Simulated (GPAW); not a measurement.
**CH3BrMg (SMILES [CH3][Mg][Br]): a first try and a second**

Aim: the charge distribution of CH3BrMg at LDA (PW92)/real-space grid (scalar-relativistic datasets).

The results are computed with GPAW 26.7.0.

1 further run of the same task is left out (set aside as unsound or not needed).

## Step 1: The molecule

CH3BrMg: 6 atoms, total charge 0, spin state singlet. As SMILES, `[CH3][Mg][Br]`. The coordinates come from a PBE0-D4/def2-TZVP relaxation.

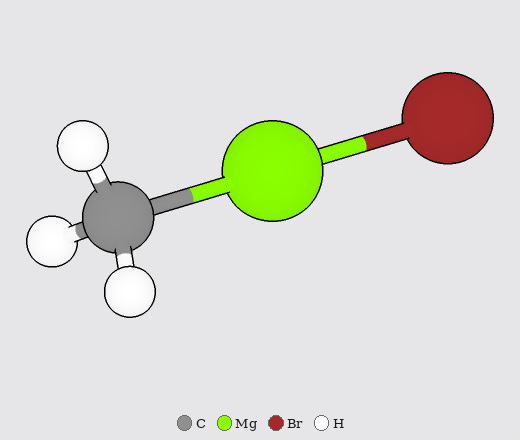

The structure, seen from a chosen angle (carbon grey, magnesium green, bromine red, hydrogen white).

## Step 2: The input as first written

Input file ch3brmg.py:

```python
import numpy as np
from ase import Atoms
from ase.units import Debye
from gpaw import GPAW

# Atomic positions
molecule = Atoms(["C", "Mg", "Br", "H", "H", "H"],
    positions=[[ -0.585100,   0.487000,  -0.428300],
               [  0.805100,  -0.681600,   0.559300],
               [  2.382500,  -2.007200,   1.679800],
               [ -1.483300,  -0.085400,  -0.676800],
               [ -0.180100,   0.884800,  -1.363200],
               [ -0.897100,   1.338500,   0.183000]])
molecule.center(vacuum=5.5)

# GPAW settings
calculator = GPAW(mode="fd",
                  xc="LDA",
                  maxiter=74,
                  h=0.2,
                  poissonsolver={"name": "fft"},
                  txt="-")
molecule.calc = calculator

energy = molecule.get_potential_energy()
print(f"Energy = {energy:.5f} eV")
forces = molecule.get_forces()
print("Forces (eV/Ang)")
for symbol, f in zip(molecule.symbols, forces):
    print(f'{symbol:2} {f[0]:9.4f} {f[1]:9.4f} {f[2]:9.4f}')
dipole = molecule.get_dipole_moment() / Debye
print(f"Dipole = {np.linalg.norm(dipole):.3f} D")
homo, lumo = calculator.get_homo_lumo()
print(f"HOMO                    {homo:.3f} eV")
print(f"LUMO                    {lumo:.3f} eV")
print(f"Gap = {lumo - homo:.3f} eV")
```

Run with:

```console
python3 -u ch3brmg.py | tee ch3brmg.out
```

The program printed:

```text
__  _  _
 | _ |_)|_||  |
 |__||  | ||/\| - 26.7.0

units:  Angstrom and eV
cores:  1
OpenMP: False

Versions:
  Python: 3.12.14
  ASE:    3.29.0
  Numpy:  2.5.5
  Scipy:  1.18.1
  Libxc:  7.0.0

        _gpaw.cpython-312-x86_64-linux-gnu.so

Input parameters:
  mode=FD(),
  h=0.2,
  maxiter=74,
  poissonsolver=PoissonSolver(name='fft'),
  xc=XC(name='LDA')
Traceback (most recent call last):
NotImplementedError

During handling of the above exception, another exception occurred:

AssertionError
```

Wall time 0.55 s (1 thread of Intel Xeon 6975P-C (Granite Rapids), shared host); peak memory 0.26 GiB.

## Step 3: Reading the log

The program refused the input.

The telling line is `NotImplementedError`. Cause: the Poisson solver doesn't suit an isolated molecule.

## Step 4: The mended input

Input file mol_sp.py:

```python
import numpy as np
from ase import Atoms
from ase.units import Debye
from gpaw import GPAW

system = Atoms('CMgBrHHH',
    positions=[[ -0.585100,   0.487000,  -0.428300],
               [  0.805100,  -0.681600,   0.559300],
               [  2.382500,  -2.007200,   1.679800],
               [ -1.483300,  -0.085400,  -0.676800],
               [ -0.180100,   0.884800,  -1.363200],
               [ -0.897100,   1.338500,   0.183000]])
system.center(vacuum=5.5)

gpaw_calc = GPAW(mode='fd', h=0.2, xc='LDA', maxiter=100, txt='-')
system.calc = gpaw_calc

energy = system.get_potential_energy()
print(f'Energy = {energy:.5f} eV')
forces = system.get_forces()
print('Forces (eV/Ang)')
for symbol, f in zip(system.symbols, forces):
    print(f'{symbol:2} {f[0]:9.4f} {f[1]:9.4f} {f[2]:9.4f}')
dipole = system.get_dipole_moment() / Debye
print(f'Dipole: {np.linalg.norm(dipole):.3f} D')
homo, lumo = gpaw_calc.get_homo_lumo()
print(f'HOMO: {homo:.3f} eV')
print(f'LUMO                    {lumo:.3f} eV')
print(f'Gap = {lumo - homo:.3f} eV')
```

Run with:

```console
python3 -u mol_sp.py | tee mol_sp.out
```

The program printed:

```text
[...]
Number of symmetries: 1
[...]
  Number of IBZ points: 1
[...]
Spin-components: 1 (collinear spins)
Bands:           19
[...]
  Valence electrons: 24.0
[...]
  Grid points: [76 72 72]
  Charge: 0.0  # |e|
[...]
    cutoffs:
[...]
occupation numbers:
  # Zero width
[...]
xc functional:
  name: None
[...]
|iter     |     time |      energy | eigst |  dens |
[...]
|iter:   1| 00:00:04 |  -30.385106 | +0.86 |       |
[...]
|iter:  13| 00:00:27 |  -25.275600c| -8.03c| -5.73c|
Converged in 13 steps
[...]
Energy contributions relative to reference atoms: (reference = -77294.963818)
Energy contributions:
  Kinetic:          24.388138
  Coulomb:         -25.753380
  Zero:              0.036277
  External:          0.000000
  Xc:              -23.946635
  Entropy:           0.000000
  Spinorbit:         0.000000
  ----------------------------
  Free energy:     -25.275600
  Extrapolated:    -25.275600
dipole moment: (-0.318849, 0.267972, -0.226524)  # |e|*Ang
Fermi level: -4.317
Eigenvalues  # (at kpt = [0.000, 0.000, 0.000])
| band index |      eig [eV] | occ [0-2] |
|------------|---------------|-----------|
|          0 |       -80.114 |     2.000 |
|        ... |               |           |
|          4 |       -19.080 |     2.000 |
|          5 |       -16.351 |     2.000 |
|          6 |        -9.448 |     2.000 |
|          7 |        -9.448 |     2.000 |
|          8 |        -8.236 |     2.000 |
|          9 |        -6.938 |     2.000 |
|         10 |        -6.937 |     2.000 |
|         11 |        -6.575 |     2.000 |
|         12 |        -2.059 |     0.000 |
|         13 |        -1.006 |     0.000 |
[...]
Gap: 4.516 eV
Transition (v -> c):
[...]
Forces (eV/Ang)
C     0.2358   -0.2029    0.1658
Mg    0.0009    0.0082   -0.0092
Br   -0.1354    0.1051   -0.0943
H    -0.1726   -0.1443   -0.0425
H     0.1156    0.0663   -0.1814
H    -0.0336    0.1684    0.1703
Dipole: 2.277 D
HOMO: -6.575 eV
LUMO                    -2.059 eV
Gap = 4.516 eV
```

It took 28 s on 1 thread of Intel Xeon 6975P-C (Granite Rapids), shared host; peak memory 1 GiB.

## Step 5: Outcome

At LDA (PW92)/real-space grid (scalar-relativistic datasets):

| quantity | value |
| --- | --- |
| energy as printed (from the program's reference atoms) | -25.2756 eV |
| dipole moment | 2.28 D |
| HOMO energy | -6.58 eV |
| LUMO energy | -2.06 eV |
| HOMO–LUMO gap | 4.52 eV |
